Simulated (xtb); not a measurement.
Molecular dynamics, with input and output: C2H3BrSi (charge −1) (part 1 of 3)

The run: molecular dynamics of C2H3BrSi, charge −1, multiplicity 2. Method and program: GFN-FF (xtb 6.7.1).

The geometry is that of the parent species in another charge or spin state. The geometry comes from this level: GFN2-xTB.

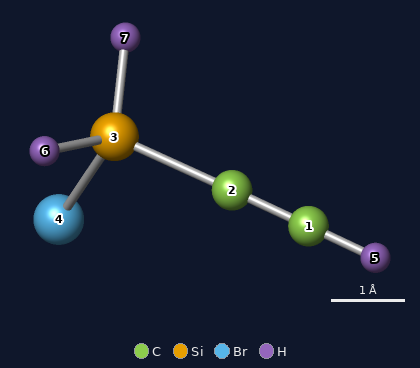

Figure 1. The structure as given in the input (ball-and-stick view, seen at a tilt; atoms are numbered from 1 in the order of the input). Bond lengths as drawn: Br–Si 2.23 Å, C–C 1.20 Å, C–H 1.05 Å, C–Si 1.84 Å and H–Si 1.45 to 1.46 Å.

### The input (coord)
```
$coord angs
    -1.2039300    -1.4429900    -0.7017500  C
    -0.4394600    -0.6465700    -0.2264900  C
     0.7183100     0.5953700     0.4882100  Si
     0.2271700     2.5490600    -0.4704900  Br
    -1.8743800    -2.1362200    -1.1220700  H
     0.4765500     0.7767400     1.9118700  H
     2.0957400     0.3046100     0.1207200  H
$end
```

### File input.inp
```
$md
   temp=100
   time=0.3
   step=1
   dump=15
   hmass=1
   shake=0
$end
```

Machine: 1 thread of Intel Xeon @ 2.50GHz (Skylake/Cascade Lake), 160 GiB of memory available, shared host.

Launched with:
```bash
xtb coord --gff -I input.inp --omd -c -1 --uhf 1 -P 1 > run.log 2> xtb.err
```

### Log
```
* xtb version 6.7.1
   ID    Z sym.   atoms
    1    6 C      1, 2
    2   14 Si     3
    3   35 Br     4
    4    1 H      5-7

           -------------------------------------------------
          |                Calculation Setup                |
           -------------------------------------------------

          program call               : xtb coord --gff -I input.inp --omd -c -1 --uhf 1 -P 1
          coordinate file            : coord
          omp threads                :                     1

          ==================== Thresholds ====================
          CN  :   150.00000
          rep :   500.00000
          disp:  2500.00000
          HB1 :   250.00000
          HB2 :   450.00000

          Pauling EN used:
          Z : 1  EN :  2.20
          Z : 6  EN :  2.55
          Z :14  EN :  1.90
          Z :35  EN :  2.96
          electric field strengths (au): 0.000

           -------------------------------------------------
          |           Force Field Initialization            |
           -------------------------------------------------

          distances ...
          ----------------------------------------
          generating topology and atomic info file ...
          pair mat ...
          computing topology distances matrix with Floyd-Warshall algo ...
          making topology EEQ charges ...
          #fragments for EEQ constrain: 1
          ----------------------------------------
          generating topology and atomic info file ...
          pair mat ...
          computing topology distances matrix with Floyd-Warshall algo ...
          making topology EEQ charges ...
          #fragments for EEQ constrain: 1
          rings ...
          # BATM   14
          # H in HB   2

  atom   neighbors  erfCN metchar sp-hybrid imet pi  qest     coordinates
    1  C       2    1.92   0.00         1    0    1  -0.141   -2.275098   -2.726856   -1.326115
    2  C       2    1.92   0.00         1    0    1  -0.145   -0.830459   -1.221840   -0.428004
    3  Si      4    3.47   0.03         3    0    0   0.050    1.357409    1.125086    0.922583
    4  Br      1    0.97   0.00         0    0    0  -0.459    0.429289    4.817025   -0.889097
    5  H       1    0.98   0.00         0    0    0  -0.079   -3.542065   -4.036871   -2.120405
    6  H       1    0.96   0.01         0    0    0  -0.113    0.900549    1.467826    3.612911
    7  H       1    0.96   0.01         0    0    0  -0.113    3.960375    0.575629    0.228128

          #atoms :   7
          #bonds :   6
          #angl  :   8
          #tors  :   0
          #nmol  :   1
          #optfrag :   1
           -------------------------------------------------
          |                   G F N - F F                   |
          |          A general generic force-field          |
          |                  Version 1.0.3                  |
           -------------------------------------------------
          Number of HB bonds (bound hydrogen)     60
          Number of HB bonds (unbound hydrogen)   12
          Number of XB bonds                      0

 E+G (total)                   0 d,  0 h,  0 min,  0.000 sec
 distance/D3 list               ...        0 min,  0.000 sec (  1.184%)
 non bonded repulsion           ...        0 min,  0.000 sec ( 15.335%)
 dCN                            ...        0 min,  0.000 sec (  3.430%)
 EEQ energy and q               ...        0 min,  0.000 sec (  9.762%)
 D3                             ...        0 min,  0.000 sec ( 10.968%)
 EEQ gradient                   ...        0 min,  0.000 sec (  2.735%)
 bonds                          ...        0 min,  0.000 sec (  7.755%)
 bend and torsion               ...        0 min,  0.000 sec (  4.473%)
 bonded ATM                     ...        0 min,  0.000 sec (  4.637%)
 HB/XB (incl list setup)        ...        0 min,  0.000 sec ( 30.805%)

         :::::::::::::::::::::::::::::::::::::::::::::::::::::
         ::                     SUMMARY                     ::
         :::::::::::::::::::::::::::::::::::::::::::::::::::::
         :: total energy              -2.172474296404 Eh    ::
         :: gradient norm              0.057565021991 Eh/a0 ::
         ::.................................................::
         :: bond energy               -1.133940789577 Eh    ::
         :: angle energy               0.011036389847 Eh    ::
         :: torsion energy             0.000000000000 Eh    ::
         :: repulsion energy           0.061761246622 Eh    ::
         :: electrostat energy        -1.108591596788 Eh    ::
         :: dispersion energy         -0.003804552172 Eh    ::
         :: HB energy                  0.000000000000 Eh    ::
         :: XB energy                  0.000000000000 Eh    ::
         :: bonded atm energy          0.001065005664 Eh    ::
         :: external energy            0.000000000000 Eh    ::
         :: add. restraining           0.000000000000 Eh    ::
         :: total charge              -1.000000000000 e     ::
         :::::::::::::::::::::::::::::::::::::::::::::::::::::

      -----------------------------------------------------------
     |                   =====================                   |
     |                        A N C O P T                        |
     |                   =====================                   |
     |               Approximate Normal Coordinate               |
     |                Rational Function Optimizer                |
      -----------------------------------------------------------
      -----------------------------------------------------------
     |                   =====================                   |
     |                        A N C O P T                        |
     |                   =====================                   |
     |               Approximate Normal Coordinate               |
     |                Rational Function Optimizer                |
      -----------------------------------------------------------

          ...................................................
          :                      SETUP                      :
          :.................................................:
          :   optimization level             loose          :
          :   max. optcycles                   200          :
          :   ANC micro-cycles                  20          :
          :   degrees of freedom                15          :
          :.................................................:
          :   RF solver                   davidson          :
          :   write xtbopt.log                true          :
          :   linear?                        false          :
          :   energy convergence         0.5000000E-04 Eh   :
          :   grad. convergence          0.4000000E-02 Eh/α :
          :   maxmium RF displ.          1.0000000          :
          :   Hlow (freq-cutoff)         0.1000000E-01      :
          :   Hmax (freq-cutoff)         5.0000000          :
          :   S6 in model hess.         20.0000000          :
          ...................................................

generating ANC from exact Hessian ...
Using GFN-FF Lindh-Hessian
 Shifting diagonal of input Hessian by    1.0449483640749532E-002
 Lowest  eigenvalues of input Hessian
    0.010000    0.000000    0.010179    0.000000    0.000000    0.000000
    0.000000    0.000000    0.015554    0.019980    0.035763    0.063101
    0.068663    0.130287    0.214645    0.367522    0.562135    0.735910
 Highest eigenvalues
    0.367522    0.562135    0.735910    0.977774    1.418692    2.710769

........................................................................
.............................. CYCLE    1 ..............................
........................................................................
     iter. time                 ...        0 min,  0.000 sec
 * total energy  :    -2.1724743 Eh     change        0.0000000E+00 Eh
   gradient norm :     0.0575649 Eh/α   predicted     0.0000000E+00 (   0.00%)
   displ. norm   :     0.2924263 α      lambda       -0.5791425E-02
   maximum displ.:     0.2035461 α      in ANC's #3, #5, #6, ...

........................................................................
.............................. CYCLE    2 ..............................
........................................................................
     iter. time                 ...        0 min,  0.000 sec
 * total energy  :    -2.1766142 Eh     change       -0.4139918E-02 Eh
   gradient norm :     0.0205653 Eh/α   predicted    -0.3143334E-02 ( -24.07%)
   displ. norm   :     0.4727988 α      lambda       -0.4531584E-02
   maximum displ.:     0.3168409 α      in ANC's #1, #5, #3, ...

........................................................................
.............................. CYCLE    3 ..............................
........................................................................
     iter. time                 ...        0 min,  0.000 sec
 * total energy  :    -2.1775489 Eh     change       -0.9346879E-03 Eh
   gradient norm :     0.0325945 Eh/α   predicted    -0.2772283E-02 ( 196.60%)
   displ. norm   :     0.3464274 α      lambda       -0.4344940E-02
   maximum displ.:     0.2568067 α      in ANC's #1, #3, #5, ...

........................................................................
.............................. CYCLE    4 ..............................
........................................................................
     iter. time                 ...        0 min,  0.000 sec
 * total energy  :    -2.1785562 Eh     change       -0.1007332E-02 Eh
   gradient norm :     0.0269412 Eh/α   predicted    -0.2433196E-02 ( 141.55%)
   displ. norm   :     0.1500525 α      lambda       -0.2055376E-02
   maximum displ.:     0.1077073 α      in ANC's #5, #1, #6, ...

........................................................................
.............................. CYCLE    5 ..............................
........................................................................
     iter. time                 ...        0 min,  0.000 sec
 * total energy  :    -2.1794417 Eh     change       -0.8854902E-03 Eh
   gradient norm :     0.0095391 Eh/α   predicted    -0.1050827E-02 (  18.67%)
   displ. norm   :     0.1335118 α      lambda       -0.4738434E-03
   maximum displ.:     0.0893713 α      in ANC's #3, #1, #5, ...

........................................................................
.............................. CYCLE    6 ..............................
........................................................................
     iter. time                 ...        0 min,  0.000 sec
 * total energy  :    -2.1797793 Eh     change       -0.3376167E-03 Eh
   gradient norm :     0.0044853 Eh/α   predicted    -0.2411456E-03 ( -28.57%)
   displ. norm   :     0.1501451 α      lambda       -0.2476571E-03
   maximum displ.:     0.1250786 α      in ANC's #3, #1, #5, ...

........................................................................
.............................. CYCLE    7 ..............................
........................................................................
     iter. time                 ...        0 min,  0.000 sec
 * total energy  :    -2.1799288 Eh     change       -0.1494336E-03 Eh
   gradient norm :     0.0033679 Eh/α   predicted    -0.1266187E-03 ( -15.27%)
   displ. norm   :     0.0641205 α      lambda       -0.4254836E-04
   maximum displ.:     0.0591930 α      in ANC's #3, #8, #9, ...

........................................................................
.............................. CYCLE    8 ..............................
........................................................................
     iter. time                 ...        0 min,  0.000 sec
 * total energy  :    -2.1799569 Eh     change       -0.2816399E-04 Eh
   gradient norm :     0.0015470 Eh/α   predicted    -0.2136245E-04 ( -24.15%)
   displ. norm   :     0.0620756 α      lambda       -0.1487924E-04
   maximum displ.:     0.0562327 α      in ANC's #3, #8, #2, ...

   *** GEOMETRY OPTIMIZATION CONVERGED AFTER 8 ITERATIONS ***

------------------------------------------------------------------------
 total energy gain   :        -0.0074826 Eh       -4.6954 kcal/mol
 total RMSD          :         0.4180650 a0        0.2212 Å
 total power (kW/mol):        -2.4557093 (step)********** (real)
------------------------------------------------------------------------
```

The xtb run behind this (7 atoms in its input) took 0.05 s of wall time on one thread of Intel Xeon Platinum 8259CL (Skylake/Cascade Lake). The machine was shared, so the time is rough.
